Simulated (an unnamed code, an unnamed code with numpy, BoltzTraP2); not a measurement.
# Carriers in SnO2 (invented, CdI2 type), part 3 of 3

Wanted: the gap, valleys, effective masses and constant-relaxation-time transport of SnO2 (invented, CdI2 type).

unnamed code; DFT LDA, scalar-relativistic, plane waves, PAW.

So far, gap on the ground-state mesh (eV): step 2 (a first look on a coarse mesh) 1.31; step 3 (rough relaxation) 1.98; step 4 (relaxation) 1.96; step 5 (tight relaxation) 1.95; step 9 (curvature at the band edges) 1.95.

### Step 10. Boltzmann transport at constant relaxation time

Boltzmann transport with one relaxation time: doping only moves the chemical potential, and τ drops out of the Seebeck and Hall coefficients.

This step: DFT LDA, scalar-relativistic, plane waves, PAW (unnamed code with numpy post-processing).

Numbers from this step:

- hole density-of-states mass at 300 K: 12.5 m_e, all valleys
- electron density-of-states mass at 300 K: 0.279 m_e, all valleys; rough where light
- gap used: 1.951 eV

Rigid bands, constant relaxation time; rows that the mesh does not resolve are left out; y agrees with x. Transport, by row, the first 40 of 45 rows:

```csv
T (K),"doping (cm^-3, + holes)",mu - E_VBM (eV),S x (uV/K),S z (uV/K),sigma/tau x (1/(Ω m s)),sigma/tau z (1/(Ω m s)),kappa_e/tau x (W/(m K s)),kappa_e/tau z (W/(m K s)),S² sigma/tau x (W/(m K² s)),S² sigma/tau z (W/(m K² s)),"R_H, B along z (cm³/C)",Lorenz number (1e-8 V²/K²),conductivity mass (m_e),minority/majority carriers,mean S with tau ~ 1/DOS (uV/K)
300,-1.00e21,2.914,-12.9,-9,6.82e19,3.85e19,5.13e14,2.83e14,1.14e10,3.14e9,-0.00632,2.5,0.484,1.20e-49,-2.4
300,-3.00e20,2.451,-20.3,-19.5,2.58e19,1.67e19,1.86e14,1.19e14,1.07e10,6.32e9,-0.0208,2.4,0.371,2.40e-41,-7.2
300,-1.00e20,2.21,-41.4,-39.3,9.63e18,6.71e18,6.89e13,4.71e13,1.65e10,1.04e10,-0.0626,2.37,0.325,8.20e-37,-22.1
300,-3.00e18,1.953,-239.4,-237.5,3.24e17,2.41e17,1.87e12,1.36e12,1.85e10,1.36e10,-2.08,1.91,0.286,5.60e-31,-198
300,-1.00e18,1.92,-329.7,-327.8,1.08e17,8.07e16,6.12e11,4.47e11,1.18e10,8.67e9,-6.25,1.87,0.284,6.10e-30,-285.2
300,-1.00e17,1.858,-526.1,-524.1,1.09e16,8.10e15,6.07e10,4.44e10,3.01e9,2.22e9,-62.5,1.85,0.284,6.60e-28,-480.2
300,1.00e17,0.2406,1044,994.5,4.50e14,1.95e15,3.23e9,1.11e10,4.90e8,1.93e9,30.1,2.05,2.97,6.70e-28,943.3
300,1.00e18,0.1811,845.2,796.1,4.50e15,1.95e16,3.23e10,1.11e11,3.21e9,1.23e10,3.02,2.05,2.97,6.70e-30,744.9
300,3.00e18,0.1527,750.6,701.5,1.35e16,5.84e16,9.69e10,3.32e11,7.60e9,2.87e10,1.01,2.05,2.97,7.40e-31,650.3
300,1.00e19,0.1215,646.9,597.8,4.50e16,1.94e17,3.23e11,1.11e12,1.88e10,6.95e10,0.302,2.05,2.97,6.70e-32,546.6
300,3.00e19,0.0929,552.5,503.4,1.35e17,5.83e17,9.69e11,3.32e12,4.13e10,1.48e11,0.101,2.06,2.97,7.40e-33,452.1
300,1.00e20,0.0611,449.7,400.6,4.52e17,1.94e18,3.23e12,1.11e13,9.14e10,3.10e11,0.0307,2.06,2.98,6.50e-34,348.9
300,3.00e20,0.0309,357.7,308.6,1.37e18,5.73e18,9.73e12,3.34e13,1.75e11,5.46e11,0.0106,2.08,2.99,6.70e-35,256.1
300,1.00e21,-0.0062,262.2,214.6,4.72e18,1.84e19,3.24e13,1.11e14,3.25e11,8.46e11,0.00357,2.11,3.04,4.80e-36,160.1
600,-1.00e21,2.91,-23.2,-18.1,6.87e19,3.83e19,9.99e14,5.52e14,3.70e10,1.25e10,-0.00626,2.42,0.481,1.20e-24,-4
600,-3.00e20,2.446,-43.6,-39.4,2.56e19,1.64e19,3.62e14,2.31e14,4.86e10,2.56e10,-0.0208,2.36,0.375,3.20e-20,-17.7
600,-1.00e20,2.201,-81.2,-77,9.52e18,6.55e18,1.27e14,8.59e13,6.27e10,3.89e10,-0.0625,2.21,0.33,1.10e-17,-46.8
600,-3.00e19,2.05,-149.3,-145.3,3.03e18,2.16e18,3.69e13,2.57e13,6.75e10,4.56e10,-0.209,2.02,0.309,6.70e-16,-111.5
600,-1.00e19,1.963,-230.3,-226.3,1.03e18,7.46e17,1.19e13,8.38e12,5.47e10,3.82e10,-0.626,1.91,0.301,1.10e-14,-187.9
600,-3.00e18,1.89,-328.6,-324.7,3.12e17,2.27e17,3.52e12,2.48e12,3.37e10,2.39e10,-2.09,1.87,0.298,1.50e-13,-283.8
600,-1.00e18,1.83,-421.7,-417.8,1.04e17,7.59e16,1.17e12,8.23e11,1.85e10,1.32e10,-6.26,1.85,0.297,1.40e-12,-375.9
600,-1.00e17,1.709,-619.3,-615.5,1.04e16,7.60e15,1.17e11,8.21e10,4.00e9,2.88e9,-62.6,1.84,0.297,1.40e-10,-573.2
600,1.00e17,0.538,1125,1093,5.20e14,1.59e15,4.49e9,1.45e10,6.57e8,1.90e9,44.5,1.49,3.22,1.50e-10,1058
600,1.00e18,0.4189,926.1,894.6,5.20e15,1.59e16,4.49e10,1.45e11,4.46e9,1.27e10,4.45,1.49,3.22,1.50e-12,859.9
600,3.00e18,0.3621,831.5,800,1.56e16,4.77e16,1.35e11,4.35e11,1.08e10,3.05e10,1.48,1.49,3.22,1.60e-13,765.2
600,1.00e19,0.2998,727.7,696.3,5.20e16,1.59e17,4.49e11,1.45e12,2.75e10,7.70e10,0.445,1.49,3.22,1.50e-14,661.5
600,3.00e19,0.2429,633.1,601.7,1.56e17,4.76e17,1.35e12,4.35e12,6.25e10,1.72e11,0.148,1.49,3.22,1.60e-15,567
600,1.00e20,0.1803,529.4,498.2,5.20e17,1.59e18,4.49e12,1.45e13,1.46e11,3.94e11,0.0446,1.49,3.22,1.40e-16,463.8
600,3.00e20,0.1224,434.8,404.2,1.56e18,4.74e18,1.34e13,4.33e13,2.96e11,7.74e11,0.0149,1.49,3.22,1.60e-17,370.7
600,1.00e21,0.0566,331.4,302.8,5.26e18,1.56e19,4.47e13,1.42e14,5.78e11,1.43e12,0.00454,1.48,3.24,1.30e-18,272.4
900,-3.00e20,2.436,-64.9,-58.8,2.53e19,1.62e19,5.19e14,3.25e14,1.06e11,5.58e10,-0.0209,2.27,0.38,4.60e-13,-28.5
900,-1.00e20,2.184,-115.6,-109.9,9.33e18,6.35e18,1.77e14,1.17e14,1.25e11,7.66e10,-0.0627,2.09,0.338,3.60e-11,-71.8
900,-3.00e19,2.016,-196,-190.4,2.94e18,2.06e18,5.19e13,3.50e13,1.13e11,7.48e10,-0.209,1.94,0.319,1.00e-9,-149.8
900,-1.00e19,1.907,-282.5,-277.1,9.97e17,7.07e17,1.70e13,1.15e13,7.96e10,5.43e10,-0.627,1.87,0.313,1.30e-8,-234.4
900,-3.00e18,1.806,-383.2,-377.8,3.01e17,2.14e17,5.07e12,3.44e12,4.42e10,3.06e10,-2.09,1.85,0.311,1.60e-7,-334.1
900,-1.00e18,1.718,-477,-471.6,1.00e17,7.16e16,1.69e12,1.15e12,2.29e10,1.59e10,-6.27,1.84,0.31,1.50e-6,-427.5
900,-1.00e17,1.538,-675,-669.5,1.01e16,7.18e15,1.69e11,1.16e11,4.58e9,3.22e9,-62.7,1.85,0.31,1.50e-4,-625.4
900,1.00e17,0.8541,1142,1130,5.19e14,1.42e15,1.43e10,2.18e10,6.78e8,1.81e9,42.3,2.28,3.44,1.50e-4,-
900,1.00e18,0.6755,951.1,934,5.18e15,1.42e16,5.44e10,1.56e11,4.68e9,1.24e10,4.6,1.2,3.45,1.50e-6,915.1
900,3.00e18,0.5903,856.5,839.3,1.55e16,4.25e16,1.61e11,4.65e11,1.14e10,2.99e10,1.53,1.19,3.45,1.60e-7,828.6
```

Mean of the diagonal. Table of Seebeck coefficient by p-type doping:

```csv
p-type doping (cm^-3),300 K (μV/K),600 K (μV/K),900 K (μV/K)
1.0e17,1027,1114,1138
1.0e18,829,916,945
3.0e18,734,821,851
1.0e19,630,717,747
3.0e19,536,623,652
1.0e20,433,519,549
3.0e20,341,425,454
1.0e21,246,322,350
```

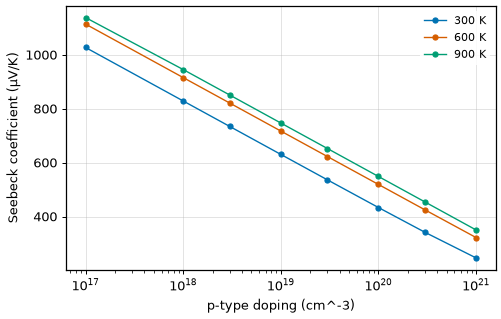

Seebeck coefficient against p-type doping.

The density of states has structure finer than the step of the table below, so its rows give means over 0.5 eV, whole bins alone (the curve runs from -1.5 to 3.44 eV). Peaks (eV: height): -0.68: 5, -0.12: 6.07.

Density of states against energy, zero at the valence-band maximum; means over each step:

```csv
energy (eV),density of states (states/eV/cell)
-1.0,2.60
-0.5,3.62
0.0,2.16
0.5,0
1.0,0
1.5,0
2.0,0.00964
2.5,0.0448
3.0,0.0898
```

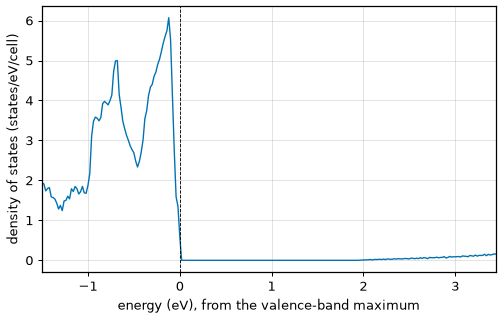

Density of states, plotted against energy.

Settings: bands on 18×18×10 points, 1870 star functions (5 a point), sums on 96×96×55; no shift of the gap.

The thermal density-of-states mass of electrons, 0.28 mₑ, agrees with 0.28 mₑ from the curvature and the valley count.

### Step 11. BoltzTraP2

BoltzTraP2 reads the same dense bands, as an independent check.

This step: DFT LDA, scalar-relativistic, plane waves, PAW; rigid bands, constant relaxation time (BoltzTraP2 26.3.1).

Started as:

```console
$ btp2 -vv -n 2 interpolate -m 5 -e -0.2 -E 0.2 boltztrap.boltztrap
$ btp2 -vv -n 2 integrate interpolation.bt2 300:1000:300
```

Numbers of over 12 decimals in the logs are rounded to 6 here.

Output:

```text
[... loader messages cut ...]
INFO    │ successfully loaded a VASP calculation
INFO    │ Fermi energy: 0.304024
INFO    │ Number of independent second-order linear response tensors: 2
INFO    │ Nvalence (before BANDANA) = 26.0
INFO    │ BANDANA output
INFO    │ 7 0.010217 0.144228 True
INFO    │ 8 0.087386 0.214510 True
INFO    │ 9 0.114611 0.214510 True
INFO    │ 10 0.149296 0.232470 True
INFO    │ 11 0.221814 0.266045 True
INFO    │ 12 0.233620 0.268144 True
INFO    │ 13 0.339901 0.505101 True
INFO    │ 14 0.473066 0.644444 True
INFO    │ Nvalence (after BANDANA chops off low and high lying bands) = 12.0
INFO    │ there are 330 irreducible k points in the input
INFO    │ 1650 irreducible k points have been requested
INFO    │ 12 unique rotations
INFO    │ 19800 total k points in the sphere
INFO    │ 1766 irreducible k points have been generated
INFO    │ the interpolation took 0.277 s
INFO    │ about to save the results to <dir>
INFO    │ saving the results took 0.0652 s
INFO    │ successfully loaded a BT2 calculation
INFO    │ Fermi energy: 0.304024
INFO    │ sucessfully loaded interpolation.bt2
INFO    │ rebuilding the bands took 0.268 s
INFO    │ computing the DOS took 0.146 s
INFO    │ smoothing the DOS took 0.000645 s
INFO    │ Temperatures: [300. 600. 900.]
INFO    │ Fermi level from DFT: 0.304024
INFO    │ Refined Fermi level: 0.303857
INFO    │ Intrinsic chemical potential for each T: [0.30385687 0.30385687 0.30385687]
INFO    │ Chemical potentials: [0.03669181 0.03716677 0.03764173 ... 0.61519322 0.61566818 0.61614314]
INFO    │ computing the FD moments took 0.401 s
INFO    │ trace output file: interpolation.trace
INFO    │ conductivity/seebeck output file: interpolation.condtens
INFO    │ Hall coefficient output file: interpolation.halltens
INFO    │ JSON output file: interpolation.btj
```

Run time: 4.6 s. Hardware: 2 threads of Arm Neoverse V2, shared host; peak memory 0.36 GiB.

Resolved: 1.6 or more steps of the interpolation mesh to the thermal or Fermi wavevector, and some 400 points in the thermal shell; interpolated between the rows of .condtens and .halltens to the stated doping; y agrees with x. Transport, by row:

```csv
T (K),"doping (cm^-3, + holes)",mu - E_VBM (eV),S x (uV/K),S z (uV/K),sigma/tau x (1/(Ω m s)),sigma/tau z (1/(Ω m s)),kappa_e/tau x (W/(m K s)),kappa_e/tau z (W/(m K s)),"R_H xyz, B along z (cm³/C)",resolved by the mesh
300,-1.00e21,2.917,-36,-9,6.35e19,3.36e19,5.08e14,3.09e14,-0.00676,no
300,-3.00e20,2.457,-60.6,-32.6,2.77e19,1.73e19,1.67e14,1.21e14,-0.0192,no
300,-1.00e20,2.215,-81.5,-70.2,8.87e18,6.88e18,7.12e13,4.29e13,-0.0673,no
300,-3.00e19,2.073,-109.3,-101.3,3.10e18,2.25e18,1.93e13,1.49e13,-0.208,no
300,-1.00e19,2.001,-136.6,-146,1.04e18,7.72e17,7.10e12,4.71e12,-0.645,no
300,-1.00e18,1.919,-340.2,-331.9,1.01e17,7.59e16,4.63e11,4.10e11,-6.7,no
300,1.00e18,0.1808,845.5,792.1,4.49e15,1.99e16,3.21e10,1.14e11,3.12,yes
300,1.00e19,0.1212,647.5,594,4.49e16,1.99e17,3.24e11,1.15e12,0.312,yes
300,3.00e19,0.0926,553.2,499.7,1.35e17,5.95e17,9.74e11,3.46e12,0.105,yes
300,1.00e20,0.0608,450.5,397.1,4.51e17,1.97e18,3.25e12,1.15e13,0.0318,yes
300,3.00e20,0.0306,358.7,305.8,1.37e18,5.82e18,9.75e12,3.45e13,0.011,yes
300,1.00e21,-0.0066,263.6,213.4,4.71e18,1.85e19,3.23e13,1.13e14,0.0037,yes
600,-1.00e21,2.911,-31.1,-17.4,6.70e19,3.74e19,1.02e15,5.71e14,-0.0064,no
600,-3.00e20,2.447,-51.2,-41.5,2.61e19,1.67e19,3.48e14,2.29e14,-0.0204,no
600,-1.00e20,2.202,-86.1,-79.5,9.53e18,6.58e18,1.26e14,8.50e13,-0.0623,no
600,-3.00e19,2.051,-151.2,-145.5,3.04e18,2.18e18,3.62e13,2.54e13,-0.208,no
600,-1.00e19,1.964,-231.5,-227.2,1.02e18,7.44e17,1.20e13,8.37e12,-0.634,no
600,-1.00e18,1.83,-423.2,-419.1,1.02e17,7.49e16,1.16e12,8.16e11,-6.4,no
600,1.00e18,0.4186,926,893.7,5.20e15,1.60e16,4.40e10,1.45e11,4.47,yes
600,1.00e19,0.2996,727.8,695.5,5.20e16,1.60e17,4.45e11,1.46e12,0.447,yes
600,3.00e19,0.2426,633.2,600.9,1.56e17,4.79e17,1.34e12,4.39e12,0.149,yes
600,1.00e20,0.18,529.5,497.4,5.21e17,1.59e18,4.47e12,1.46e13,0.0448,yes
600,3.00e20,0.1222,435,403.5,1.57e18,4.76e18,1.34e13,4.36e13,0.015,yes
600,1.00e21,0.0563,331.5,302.3,5.27e18,1.56e19,4.45e13,1.43e14,0.00455,yes
900,-1.00e21,2.903,-36.9,-26.9,6.77e19,3.77e19,1.49e15,8.07e14,-0.00632,yes
900,-3.00e20,2.436,-66.2,-59.6,2.54e19,1.62e19,5.13e14,3.24e14,-0.0207,no
900,-1.00e20,2.185,-116.4,-110.1,9.37e18,6.36e18,1.76e14,1.17e14,-0.0624,no
900,-3.00e19,2.018,-197,-190.3,2.94e18,2.07e18,5.18e13,3.51e13,-0.209,no
900,-1.00e19,1.909,-283.7,-277.3,9.93e17,7.08e17,1.70e13,1.15e13,-0.63,no
900,-1.00e18,1.719,-478.3,-472.1,9.97e16,7.15e16,1.68e12,1.14e12,-6.32,no
900,1.00e18,0.6753,950.6,933.6,5.18e15,1.42e16,5.21e10,1.55e11,4.6,yes
900,1.00e19,0.4966,752.7,735.3,5.18e16,1.42e17,5.33e11,1.56e12,0.46,yes
900,3.00e19,0.4113,658.1,640.6,1.56e17,4.25e17,1.60e12,4.67e12,0.153,yes
900,1.00e20,0.3177,554.3,537,5.19e17,1.42e18,5.35e12,1.56e13,0.046,yes
900,3.00e20,0.2316,459.5,442.5,1.56e18,4.24e18,1.61e13,4.66e13,0.0154,yes
900,1.00e21,0.1351,355.3,339.4,5.19e18,1.40e19,5.38e13,1.55e14,0.00462,yes
```

Where its mesh resolves the carriers it lies within 2 µV/K of the own sums, in the mean over directions.

### Step 12. What came out

```
gap                                                      : 1.951 eV, indirect
valence-band maximum                                     : k = (0.08, 0.1, 0)
conduction-band minimum                                  : Γ
electron masses (mₑ)                                     : 0.251, 0.251, 0.329
hole masses (mₑ)                                         : 1.17, 4.03, 28.5
hole valleys                                             : 12
Seebeck coefficient at 300 K, p-type 1e19 cm⁻³ (x, y, z) : 647, 647, 598 µV/K
```

What this shows: SnO2 (invented, CdI2 type) has an indirect gap of 1.95 eV at this level, from k = (0.08, 0.1, 0) to Γ, with conductivity masses of 0.27 mₑ (from the curvature) for electrons and 2.6 mₑ for holes. At 1e20 cm⁻³ and 300 K the power factor over τ is larger for holes, by a factor of 11; equal relaxation times are assumed, which favours heavy bands. BoltzTraP2 and the finer own interpolation differ by 0 µV/K in the median over 18 shared points, 1 at most. Between 1e17 and 1e18 cm⁻³ the Seebeck coefficient of holes falls by 198 µV/K, the (k/e) ln 10 = 198 µV/K a decade of a non-degenerate gas. Semilocal functionals usually give gaps that are too small, and light masses that are too light along with them. Spin–orbit coupling is left out, which can shift and split bands of the heavier elements. The structure was built on a prototype and is not known to exist; its stability against other structures was not tested. A valley off the symmetry points is so flat that its masses mean little at room temperature. Heavy hole masses rest on level differences of a few meV, which the changing plane-wave count disturbs at this cutoff; they can be off by a quarter.

[Launcher and loader lines and one remark on files are left out of these logs.]

[Logs are printed without paths, hosts, clocks, repeated set-up lines and the standing remarks that a program may print on its own settings, such as how far it seeks lower states.]

[Hosts, paths, dates, database ids (printed as entryN), source tags and the programs' standing remarks are cut or masked in the printed files.]
